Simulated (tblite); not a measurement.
# Saddle-point search of CH₁₂BN₃Si₂

CH₁₂BN₃Si₂, SMILES CNB(N)[SiH2]N[SiH3], computed with GFN2-xTB saddle search (eigenvector following) and harmonic vibrations, gas phase (tblite 0.8.0).

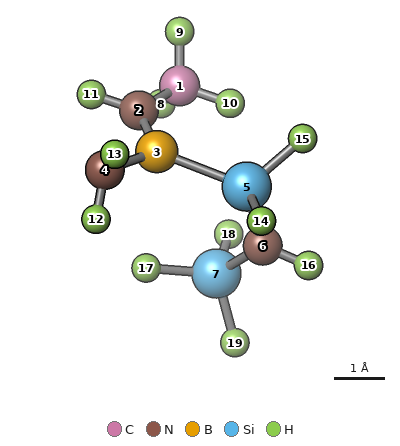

Fig. 1: The starting structure (ball-and-stick view, seen at an oblique angle; atoms are numbered from 1 in the order of the input). Bond lengths as drawn: B–N 1.39 to 1.48 Å, B–Si 1.96 Å, C–H 1.09 Å, C–N 1.45 Å, H–N 1.01 Å, H–Si 1.46 to 1.49 Å and N–Si 1.72 to 1.76 Å.

## Summary

| quantity | value |
| --- | --- |
| outcome | converged |
| total energy | −592.7024 eV |
| point group | C1 |
| hardware | 1 CPU thread, shared host |
| wall time | 8.7 s |
| peak memory | 0.2 GiB |

## The input
```
{"job": {"xc": "GFN2-xTB", "basis": "xTB", "kind": "saddle"}, "charge": 0, "multiplicity": 1}
C     -1.415196     1.072649     1.227410
N     -1.658697     0.024818     0.261859
B     -0.816835    -1.007041    -0.134215
N     -1.313170    -1.951796    -1.162931
Si     0.984314    -1.268509     0.597207
N      2.030906     0.013841     0.007311
Si     1.732014     1.383573    -0.989824
H     -1.445425     2.055625     0.749071
H     -2.169368     1.050369     2.019939
H     -0.432507     0.932394     1.670187
H     -2.573880     0.120247    -0.164391
H     -0.755694    -1.970163    -2.007129
H     -1.378105    -2.906871    -0.834991
H      1.688021    -2.519539     0.249217
H      1.130098    -1.201568     2.079511
H      2.975458    -0.046118     0.353552
H      0.631868     1.058914    -1.900224
H      1.355209     2.566849    -0.195069
H      2.961065     1.682814    -1.729440
```

The first line tells a small driver script what to run in tblite; the rest is the geometry in Å.

Command:
```bash
OMP_NUM_THREADS=1 python <driver script> task.json out
```

## Output
```
step      E/eV     max force
  0    -592.66825   0.4614
  1    -592.69657   0.1848
  2    -592.70038   0.1339
  3    -592.70139   0.1348
  4    -592.70164   0.1286
  5    -592.70062   0.1322
  6    -592.70207   0.0821
  7    -592.70200   0.1144
  8    -592.70234   0.0301
  9    -592.70240   0.0331
 10    -592.70240   0.0204
 11    -592.70244   0.0033
lowest wavenumbers (cm-1): -368.7 26.6 43.7 75.6 100.8 141.1
```

## Trajectory as extended XYZ (Å, eV, eV/Å), 12 frames, from step=0 to step=11
```
19
Properties=species:S:1:pos:R:3:forces:R:3 step=0 energy=-592.66825
C    -1.4152    1.0726    1.2274    0.0270  -0.0810  -0.0450
N    -1.6587    0.0248    0.2619   -0.0140  -0.2320  -0.1980
B    -0.8168   -1.0070   -0.1342    0.1230   0.1230   0.1330
N    -1.3132   -1.9518   -1.1629   -0.4350   0.0910  -0.1240
Si    0.9843   -1.2685    0.5972    0.1120   0.3310   0.2840
N     2.0309    0.0138    0.0073    0.0080  -0.0920  -0.0310
Si    1.7320    1.3836   -0.9898   -0.0470   0.0610  -0.0020
H    -1.4454    2.0556    0.7491   -0.0020  -0.0110   0.0000
H    -2.1694    1.0504    2.0199    0.0050  -0.0030  -0.0100
H    -0.4325    0.9324    1.6702    0.0130   0.0160   0.0200
H    -2.5739    0.1202   -0.1644    0.0830  -0.0950  -0.0330
H    -0.7557   -1.9702   -2.0071    0.0050   0.0270   0.0860
H    -1.3781   -2.9069   -0.8350    0.0410   0.0510  -0.0090
H     1.6880   -2.5195    0.2492    0.0260  -0.0820  -0.0460
H     1.1301   -1.2016    2.0795    0.0220  -0.0530  -0.0380
H     2.9755   -0.0461    0.3536   -0.0020   0.0000   0.0090
H     0.6319    1.0589   -1.9002    0.0100  -0.0160   0.0050
H     1.3552    2.5668   -0.1951    0.0110  -0.0210   0.0000
H     2.9611    1.6828   -1.7294    0.0140  -0.0140  -0.0010
19
Properties=species:S:1:pos:R:3:forces:R:3 step=1 energy=-592.69657
C    -1.4364    1.0683    1.2125    0.0130  -0.0330  -0.0180
N    -1.6539    0.0062    0.2586   -0.0210  -0.0680  -0.0690
B    -0.8001   -1.0136   -0.1260    0.0390   0.0420   0.0430
N    -1.3450   -1.9357   -1.1559   -0.1450   0.0280  -0.0440
Si    1.0040   -1.2514    0.6160    0.0710   0.1410   0.0960
N     2.0666   -0.0171   -0.0412   -0.0190  -0.0240  -0.0170
Si    1.7435    1.3942   -0.9755   -0.0090  -0.0050   0.0290
H    -1.4774    2.0454    0.7225    0.0000  -0.0090   0.0020
H    -2.1976    1.0449    1.9982    0.0030  -0.0020  -0.0050
H    -0.4558    0.9506    1.6683   -0.0050   0.0070   0.0030
H    -2.5641    0.0701   -0.1822    0.0490  -0.0350  -0.0020
H    -0.7851   -1.9578   -1.9989   -0.0020   0.0110   0.0290
H    -1.4099   -2.8936   -0.8355    0.0130   0.0200  -0.0040
H     1.6914   -2.5247    0.2959    0.0060  -0.0210  -0.0140
H     1.1563   -1.1559    2.0938    0.0090  -0.0170  -0.0200
H     3.0200   -0.0941    0.2780   -0.0240   0.0010  -0.0070
H     0.6226    1.0970   -1.8698    0.0110  -0.0050   0.0090
H     1.3899    2.5514   -0.1326    0.0100  -0.0260  -0.0110
H     2.9611    1.7061   -1.7292    0.0010  -0.0050   0.0020
19
Properties=species:S:1:pos:R:3:forces:R:3 step=2 energy=-592.70038
C    -1.4566    1.0629    1.2148    0.0050  -0.0180  -0.0030
N    -1.6544    0.0000    0.2583   -0.0130  -0.0230  -0.0220
B    -0.7911   -1.0121   -0.1209    0.0150   0.0240   0.0200
N    -1.3407   -1.9201   -1.1624   -0.0530   0.0020  -0.0180
Si    1.0106   -1.2378    0.6353    0.0980   0.0890   0.0200
N     2.0855   -0.0483   -0.0867   -0.0180  -0.0240   0.0150
Si    1.7474    1.3923   -0.9728    0.0050  -0.0370   0.0460
H    -1.4965    2.0396    0.7244    0.0000  -0.0010   0.0000
H    -2.2286    1.0355    1.9900    0.0060  -0.0020  -0.0070
H    -0.4817    0.9519    1.6849   -0.0090   0.0030  -0.0020
H    -2.5586    0.0532   -0.1949    0.0260  -0.0130   0.0030
H    -0.7719   -1.9385   -1.9996   -0.0010   0.0030   0.0120
H    -1.4125   -2.8809   -0.8518    0.0060   0.0130  -0.0050
H     1.6862   -2.5305    0.3581   -0.0090   0.0200   0.0000
H     1.1670   -1.0943    2.1094    0.0030  -0.0070  -0.0360
H     3.0494   -0.1466    0.1981   -0.0880   0.0080  -0.0250
H     0.6041    1.1232   -1.8488    0.0220   0.0000   0.0190
H     1.4203    2.5311   -0.0937    0.0110  -0.0350  -0.0230
H     2.9522    1.7100   -1.7445   -0.0060  -0.0010   0.0050
19
Properties=species:S:1:pos:R:3:forces:R:3 step=3 energy=-592.70139
C    -1.4844    1.0481    1.2524   -0.0080  -0.0200   0.0050
N    -1.6556    0.0032    0.2709   -0.0130   0.0080   0.0130
B    -0.7814   -0.9969   -0.1126   -0.0110  -0.0010  -0.0170
N    -1.3184   -1.8753   -1.1887    0.0210  -0.0210   0.0120
Si    1.0142   -1.2230    0.6604    0.0410   0.0290  -0.0030
N     2.0885   -0.0621   -0.1028   -0.0410  -0.1140   0.0590
Si    1.7529    1.3606   -1.0075   -0.0080   0.0450  -0.0470
H    -1.5193    2.0341    0.7803   -0.0030  -0.0010  -0.0010
H    -2.2733    1.0013    2.0105    0.0240   0.0000  -0.0230
H    -0.5190    0.9342    1.7417   -0.0180  -0.0040  -0.0090
H    -2.5498    0.0579   -0.2014    0.0200   0.0030   0.0130
H    -0.7314   -1.8724   -2.0142   -0.0150  -0.0030   0.0240
H    -1.3969   -2.8447   -0.9054    0.0070   0.0360  -0.0140
H     1.6808   -2.5270    0.4144   -0.0090   0.0270   0.0030
H     1.1790   -1.0407    2.1285   -0.0010  -0.0040  -0.0310
H     3.0510   -0.1570    0.1773    0.0340  -0.0160   0.0140
H     0.6102    1.0761   -1.8753   -0.0140  -0.0010  -0.0160
H     1.4265    2.5074   -0.1469   -0.0090   0.0340   0.0220
H     2.9566    1.6666   -1.7844    0.0040   0.0000  -0.0030
19
Properties=species:S:1:pos:R:3:forces:R:3 step=4 energy=-592.70164
C    -1.5119    1.0417    1.2653   -0.0040  -0.0060  -0.0030
N    -1.6673    0.0008    0.2777    0.0180  -0.0120  -0.0010
B    -0.7795   -0.9866   -0.1091   -0.0060   0.0130   0.0020
N    -1.2965   -1.8613   -1.1969    0.0070   0.0130  -0.0050
Si    1.0132   -1.2065    0.6728    0.0820   0.0290  -0.0140
N     2.1021   -0.0932   -0.1422    0.0370  -0.0570   0.0550
Si    1.7628    1.3540   -1.0135    0.0050  -0.0150   0.0100
H    -1.5508    2.0301    0.7981   -0.0010  -0.0050  -0.0010
H    -2.3059    0.9854    2.0163    0.0060   0.0000  -0.0060
H    -0.5503    0.9323    1.7616   -0.0010  -0.0010  -0.0010
H    -2.5580    0.0510   -0.2002   -0.0040   0.0000  -0.0020
H    -0.6999   -1.8478   -2.0152   -0.0100  -0.0020   0.0210
H    -1.3710   -2.8324   -0.9221    0.0000  -0.0020  -0.0020
H     1.6656   -2.5257    0.4694   -0.0160   0.0390   0.0070
H     1.1808   -0.9780    2.1349    0.0020  -0.0040  -0.0420
H     3.0749   -0.2180    0.1018   -0.1260   0.0120  -0.0230
H     0.6010    1.0977   -1.8685    0.0150   0.0050   0.0130
H     1.4629    2.4920   -0.1269    0.0020  -0.0120  -0.0110
H     2.9578    1.6550   -1.8062   -0.0050   0.0050   0.0030
19
Properties=species:S:1:pos:R:3:forces:R:3 step=5 energy=-592.70062
C    -1.5355    1.0331    1.2717    0.0010  -0.0120   0.0010
N    -1.6766   -0.0072    0.2811    0.0030  -0.0010   0.0020
B    -0.7787   -0.9843   -0.1081   -0.0090   0.0110   0.0020
N    -1.2874   -1.8563   -1.2016    0.0020  -0.0060  -0.0030
Si    1.0150   -1.1969    0.6733   -0.0210  -0.0050   0.0240
N     2.1039   -0.1012   -0.1553   -0.1080   0.0090  -0.0220
Si    1.7825    1.3531   -1.0186   -0.0580   0.0720  -0.0540
H    -1.5770    2.0220    0.8057    0.0010  -0.0030  -0.0010
H    -2.3354    0.9707    2.0161    0.0130  -0.0010  -0.0090
H    -0.5769    0.9291    1.7758   -0.0090  -0.0020  -0.0070
H    -2.5666    0.0352   -0.1999    0.0090   0.0020   0.0050
H    -0.6904   -1.8316   -2.0190   -0.0030   0.0000   0.0070
H    -1.3527   -2.8304   -0.9342    0.0010   0.0050   0.0000
H     1.6642   -2.5179    0.4885   -0.0030   0.0060   0.0000
H     1.1862   -0.9477    2.1301   -0.0020  -0.0040  -0.0120
H     3.0678   -0.2249    0.1003    0.1290  -0.0200   0.0210
H     0.5707    1.1320   -1.8221    0.1060   0.0200   0.0680
H     1.5617    2.5059   -0.1203    0.0110  -0.0660  -0.0660
H     2.9554    1.6080   -1.8663   -0.0640  -0.0030   0.0460
19
Properties=species:S:1:pos:R:3:forces:R:3 step=6 energy=-592.70207
C    -1.5278    1.0426    1.2493   -0.0010  -0.0020  -0.0020
N    -1.6757   -0.0090    0.2722    0.0010   0.0010   0.0010
B    -0.7810   -0.9925   -0.1066   -0.0030   0.0010   0.0000
N    -1.2929   -1.8785   -1.1874    0.0010  -0.0020   0.0010
Si    1.0147   -1.1961    0.6727    0.0060   0.0020   0.0000
N     2.1017   -0.1182   -0.1830    0.0610   0.0090  -0.0010
Si    1.7756    1.3702   -0.9886    0.0090  -0.0170   0.0100
H    -1.5703    2.0259    0.7717    0.0000  -0.0030   0.0010
H    -2.3233    0.9901    1.9988    0.0030   0.0000  -0.0030
H    -0.5669    0.9430    1.7491   -0.0010   0.0000  -0.0010
H    -2.5670    0.0300   -0.2062    0.0010   0.0010   0.0010
H    -0.6971   -1.8648   -2.0058   -0.0020   0.0000   0.0030
H    -1.3580   -2.8488   -0.9069    0.0000   0.0040  -0.0010
H     1.6623   -2.5190    0.5012   -0.0010   0.0010   0.0000
H     1.1913   -0.9290    2.1250    0.0000  -0.0010  -0.0040
H     3.0778   -0.2807    0.0179   -0.0780   0.0220  -0.0130
H     0.5718    1.1764   -1.8006    0.0140   0.0050   0.0090
H     1.5477    2.4881   -0.0555    0.0030  -0.0210  -0.0140
H     2.9471    1.6609   -1.8202   -0.0130  -0.0010   0.0110
19
Properties=species:S:1:pos:R:3:forces:R:3 step=7 energy=-592.70200
C    -1.4917    1.0557    1.2183   -0.0100  -0.0120  -0.0060
N    -1.6655   -0.0108    0.2608    0.0050   0.0070   0.0080
B    -0.7859   -1.0096   -0.1142   -0.0090  -0.0040  -0.0090
N    -1.3239   -1.9124   -1.1693    0.0160  -0.0010   0.0020
Si    1.0157   -1.2150    0.6508   -0.0060  -0.0020  -0.0010
N     2.0950   -0.0957   -0.1602   -0.0960   0.0180  -0.0140
Si    1.7637    1.3908   -0.9642   -0.0010   0.0130  -0.0060
H    -1.5320    2.0316    0.7252   -0.0030  -0.0120   0.0040
H    -2.2756    1.0230    1.9817    0.0130   0.0000  -0.0160
H    -0.5235    0.9551    1.7041   -0.0070  -0.0040  -0.0040
H    -2.5640    0.0286   -0.2040    0.0050   0.0030   0.0050
H    -0.7427   -1.9206   -1.9988   -0.0140  -0.0010   0.0240
H    -1.3927   -2.8766   -0.8678    0.0040   0.0220  -0.0060
H     1.6772   -2.5257    0.4398   -0.0010   0.0040   0.0000
H     1.1853   -0.9922    2.1114    0.0000  -0.0020  -0.0010
H     3.0623   -0.2256    0.0808    0.1100  -0.0240   0.0200
H     0.5710    1.1890   -1.7881    0.0010  -0.0010  -0.0020
H     1.5170    2.5008   -0.0278    0.0010  -0.0010  -0.0050
H     2.9404    1.7001   -1.7814   -0.0080  -0.0040   0.0070
19
Properties=species:S:1:pos:R:3:forces:R:3 step=8 energy=-592.70234
C    -1.4975    1.0508    1.2304    0.0020   0.0020   0.0020
N    -1.6662   -0.0081    0.2652   -0.0010  -0.0030  -0.0020
B    -0.7843   -1.0034   -0.1124    0.0010   0.0020   0.0020
N    -1.3167   -1.8983   -1.1754   -0.0030   0.0010  -0.0010
Si    1.0148   -1.2126    0.6571    0.0050   0.0020   0.0010
N     2.0949   -0.0876   -0.1449    0.0160  -0.0230   0.0110
Si    1.7641    1.3825   -0.9777   -0.0030   0.0090  -0.0090
H    -1.5370    2.0299    0.7445    0.0000   0.0030  -0.0010
H    -2.2842    1.0121    1.9896   -0.0020   0.0000   0.0040
H    -0.5315    0.9470    1.7193    0.0010   0.0010   0.0010
H    -2.5626    0.0344   -0.2031   -0.0010  -0.0010  -0.0010
H    -0.7323   -1.9002   -2.0017    0.0030   0.0000  -0.0050
H    -1.3858   -2.8642   -0.8815   -0.0010  -0.0040   0.0020
H     1.6754   -2.5228    0.4393   -0.0010   0.0030   0.0010
H     1.1831   -0.9987    2.1192    0.0000   0.0000  -0.0040
H     3.0660   -0.2219    0.0909   -0.0170   0.0030  -0.0030
H     0.5767    1.1643   -1.8056    0.0020   0.0000  -0.0010
H     1.5094    2.5075   -0.0625   -0.0020   0.0040   0.0030
H     2.9439    1.6796   -1.7937    0.0010   0.0020  -0.0010
19
Properties=species:S:1:pos:R:3:forces:R:3 step=9 energy=-592.70240
C    -1.5054    1.0485    1.2386   -0.0010   0.0000   0.0000
N    -1.6687   -0.0074    0.2688    0.0000   0.0010   0.0010
B    -0.7835   -0.9990   -0.1108    0.0000  -0.0010  -0.0010
N    -1.3109   -1.8906   -1.1793    0.0000  -0.0010   0.0000
Si    1.0149   -1.2079    0.6605   -0.0090  -0.0030   0.0000
N     2.0982   -0.0999   -0.1596   -0.0210   0.0220  -0.0130
Si    1.7674    1.3759   -0.9843    0.0040   0.0010   0.0010
H    -1.5468    2.0293    0.7562    0.0000  -0.0010   0.0010
H    -2.2937    1.0045    1.9961    0.0010   0.0000  -0.0010
H    -0.5402    0.9459    1.7295    0.0000   0.0000  -0.0010
H    -2.5640    0.0345   -0.2017    0.0000   0.0000   0.0010
H    -0.7240   -1.8875   -2.0040   -0.0010   0.0000   0.0010
H    -1.3784   -2.8580   -0.8896    0.0000   0.0010  -0.0010
H     1.6702   -2.5226    0.4588    0.0020  -0.0050  -0.0010
H     1.1868   -0.9755    2.1187    0.0000   0.0010   0.0060
H     3.0682   -0.2352    0.0751    0.0280  -0.0060   0.0040
H     0.5845    1.1590   -1.8193    0.0040   0.0010   0.0010
H     1.5042    2.4957   -0.0639    0.0020  -0.0080  -0.0060
H     2.9512    1.6809   -1.7927   -0.0090  -0.0030   0.0070
19
Properties=species:S:1:pos:R:3:forces:R:3 step=10 energy=-592.70240
C    -1.5142    1.0461    1.2457    0.0000   0.0000   0.0000
N    -1.6712   -0.0068    0.2716    0.0010   0.0000   0.0000
B    -0.7826   -0.9953   -0.1084   -0.0010   0.0000   0.0000
N    -1.3042   -1.8836   -1.1824    0.0010   0.0000   0.0000
Si    1.0148   -1.2028    0.6658    0.0050   0.0020   0.0000
N     2.0997   -0.1072   -0.1699    0.0150  -0.0120   0.0070
Si    1.7706    1.3714   -0.9893   -0.0020  -0.0010  -0.0010
H    -1.5583    2.0285    0.7669    0.0000  -0.0010   0.0000
H    -2.3041    0.9963    2.0012    0.0010   0.0000  -0.0010
H    -0.5498    0.9453    1.7386    0.0000   0.0000   0.0000
H    -2.5650    0.0344   -0.2018    0.0000   0.0000   0.0000
H    -0.7137   -1.8759   -2.0046   -0.0010   0.0000   0.0010
H    -1.3713   -2.8524   -0.8972    0.0000   0.0010   0.0000
H     1.6662   -2.5218    0.4769   -0.0010   0.0030   0.0000
H     1.1893   -0.9552    2.1218    0.0000  -0.0010  -0.0040
H     3.0727   -0.2545    0.0495   -0.0180   0.0050  -0.0020
H     0.5904    1.1590   -1.8291   -0.0010   0.0000   0.0000
H     1.5043    2.4867   -0.0657   -0.0010   0.0030   0.0020
H     2.9564    1.6784   -1.7923    0.0030   0.0010  -0.0020
19
Properties=species:S:1:pos:R:3:forces:R:3 step=11 energy=-592.70244
C    -1.5065    1.0481    1.2419    0.0000   0.0000   0.0000
N    -1.6685   -0.0061    0.2702    0.0000   0.0000   0.0000
B    -0.7831   -0.9975   -0.1097    0.0000   0.0000   0.0000
N    -1.3095   -1.8874   -1.1800    0.0000   0.0000   0.0000
Si    1.0149   -1.2071    0.6623    0.0020   0.0010   0.0000
N     2.0983   -0.1007   -0.1607    0.0020  -0.0010   0.0010
Si    1.7668    1.3734   -0.9874    0.0000   0.0000   0.0000
H    -1.5484    2.0298    0.7612    0.0000   0.0000   0.0000
H    -2.2951    1.0023    1.9989    0.0000   0.0000   0.0000
H    -0.5415    0.9454    1.7331    0.0000   0.0000   0.0000
H    -2.5633    0.0364   -0.2012    0.0000   0.0000   0.0000
H    -0.7215   -1.8831   -2.0040    0.0000   0.0000   0.0000
H    -1.3777   -2.8553   -0.8921    0.0000   0.0000   0.0000
H     1.6691   -2.5230    0.4624    0.0000   0.0010   0.0000
H     1.1877   -0.9723    2.1205    0.0000   0.0000  -0.0010
H     3.0699   -0.2398    0.0685   -0.0030   0.0010  -0.0010
H     0.5918    1.1528   -1.8325    0.0010   0.0000   0.0000
H     1.4910    2.4909   -0.0687    0.0000  -0.0010   0.0000
H     2.9554    1.6836   -1.7856    0.0000   0.0000   0.0000
```

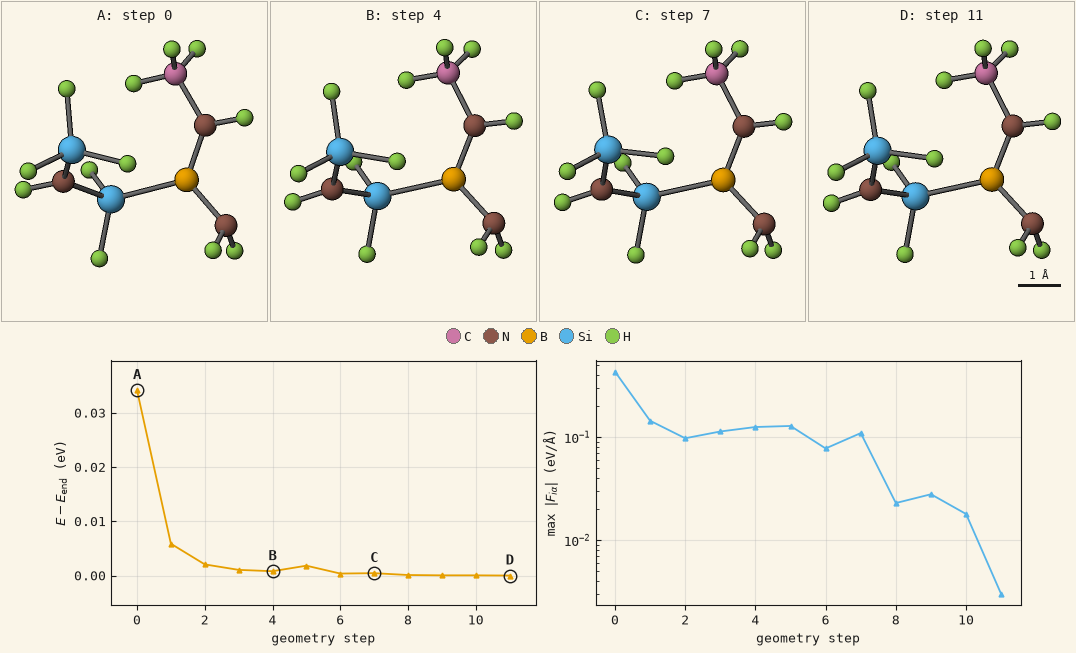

Fig. 2: Frames of the saddle-point search (ball-and-stick view, seen at a tilt) above the curves, on which the letters mark them (steps are counted from 0).

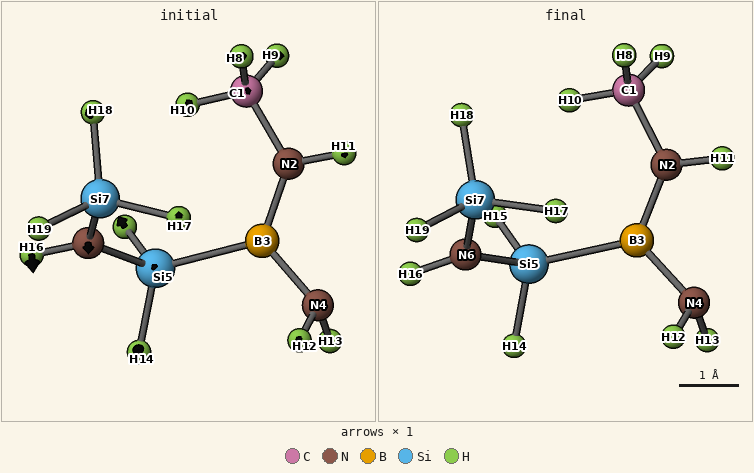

Fig. 3: Before (left) and after (right) the saddle-point search, at one scale (ball-and-stick view, seen at a tilt). The black arrows give the displacements, at true length. After 11 geometry steps the energy has fallen by 0.034 eV. The largest force component goes from 0.43 to 0.003 eV/Å. The atom that moves furthest after the best rigid fit is H16 (0.36 Å). Largest moves by element: H 0.36 Å, N 0.21 Å, C 0.10 Å, Si 0.09 Å, B 0.04 Å. Among the contacts that change: N2–B3 1.389 → 1.382 Å, B3–Si5 1.961 → 1.968 Å, Si5–H14 1.477 → 1.483 Å, B3–N4 1.482 → 1.488 Å. Among the angles that change: N2–B3–N4 117.9° → 113.6°, N4–B3–Si5 118.8° → 122.8°, N6–Si5–H15 104.1° → 106.8°. (Atoms are counted from 1 in the order of the input.)

Hardware used: one thread of Arm Neoverse N1. The machine was shared with other jobs.
